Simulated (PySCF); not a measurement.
## Electronic structure of C₅H₁₀F₂SSi in real space

```yaml
atoms:
  - { symbol: C, position_ang: [-3.0467, -0.2272, 0.0487] }
  - { symbol: C, position_ang: [-1.6361, -0.5367, 0.4985] }
  - { symbol: F, position_ang: [-1.4741, -0.1192, 1.8026] }
  - { symbol: F, position_ang: [-1.4681, -1.8987, 0.5639] }
  - { symbol: Si, position_ang: [-0.2101, 0.2199, -0.5826] }
  - { symbol: S, position_ang: [-0.2925, 2.3530, -0.3018] }
  - { symbol: C, position_ang: [1.4100, -0.5448, -0.0187] }
  - { symbol: C, position_ang: [2.6490, -0.3407, -0.8551] }
  - { symbol: C, position_ang: [2.5450, 0.3192, 0.4733] }
  - { symbol: H, position_ang: [-3.7636, -0.6407, 0.7555] }
  - { symbol: H, position_ang: [-3.1802, 0.8492, -0.0124] }
  - { symbol: H, position_ang: [-3.2111, -0.6687, -0.9297] }
  - { symbol: H, position_ang: [-0.5486, 0.0094, -1.9856] }
  - { symbol: H, position_ang: [-0.5420, 2.3150, 0.9998] }
  - { symbol: H, position_ang: [1.3263, -1.5154, 0.4565] }
  - { symbol: H, position_ang: [3.3240, -1.1747, -0.9720] }
  - { symbol: H, position_ang: [2.5674, 0.2764, -1.7371] }
  - { symbol: H, position_ang: [2.3975, 1.3889, 0.4991] }
  - { symbol: H, position_ang: [3.1441, -0.0549, 1.2896] }
```

Geometry: GFN2-xTB.

Theory: PySCF, PBE0/pcSseg-1, SCF density, gas phase, non-relativistic.

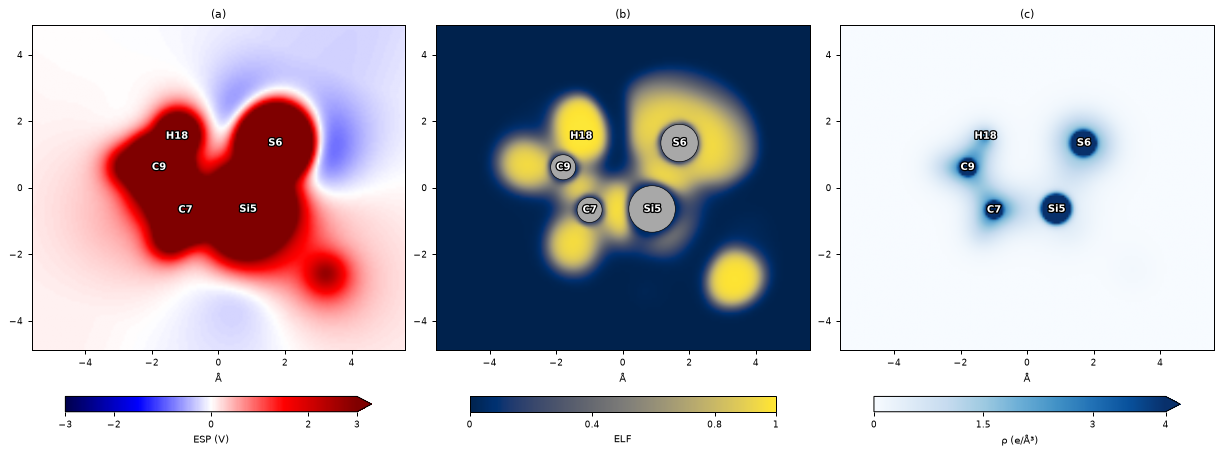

Figure 1. (a) electrostatic potential; (b) ELF; (c) total electron density on the plane of atoms Si5, C7 and C9. Grey discs cover the atomic cores in the ELF map.

Question: Describe what can be read from this map.

Answer: The section cuts through Si, S, C and H sites.
C–C (1.51 Å): ρ is about 1.5 e/Å³ halfway; the ELF peaks at about 0.85 between the atoms; localised, covalent bonding.
C–Si (1.88 Å): the density is about 0.95 e/Å³ at the midpoint; the ELF peaks at about 0.95 between the atoms: a covalent bond.
Si–S (2.15 Å): the density is about 0.83 e/Å³ at the midpoint; the ELF peaks at about 0.95 between the atoms (a shared electron pair).
C–H (1.08 Å): ρ is about 2 e/Å³ halfway; the ELF climbs to about 1 towards the hydrogen, as it does in any bond to H: a covalent bond by its length.
The ELF also peaks beside S6, away from the bonds: lone-pair regions.
In this plane, outside the dense part of the molecule, the potential is most negative (−0.8 V) near S6.

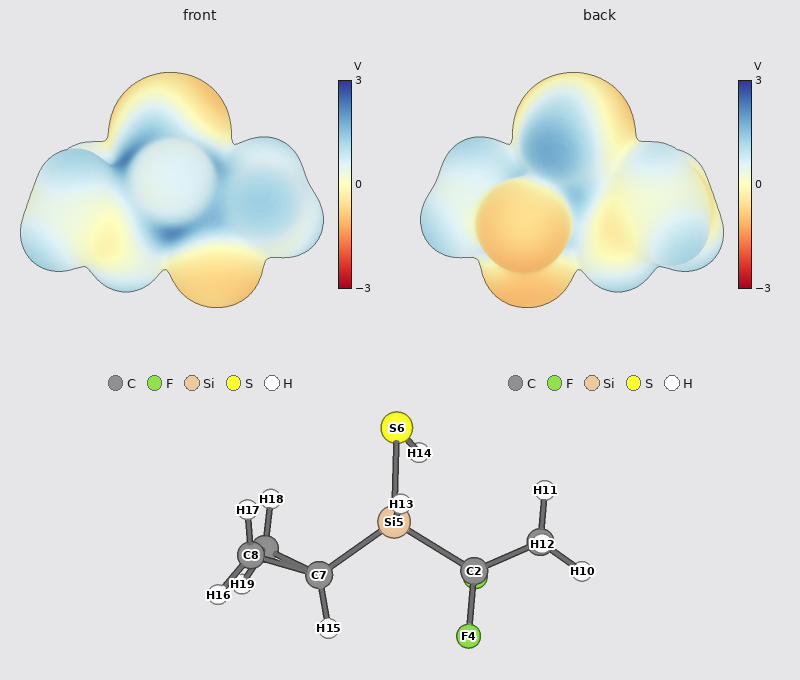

Figure 2. The molecular electrostatic potential painted on the density surface at 0.004 e/bohr³, seen from the front and from behind; red is negative and blue positive. The bare structure is drawn below in the same view.

Question: Where is the surface potential most negative and most positive?

Answer: The most negative region (about −1.0 V) lies over F3 and F4, the most positive (about +2.0 V) over Si5.

Question: What dipole moment does the calculation give?

Answer: Its dipole moment is 0.74 D.

Cost: the PBE0/pcSseg-1 NMR shielding run behind this (19 atoms in its input) took 55 s of wall time on one thread of Arm Neoverse V1, with a peak memory of 1 GiB. The host was shared with other jobs, which can slow a run.
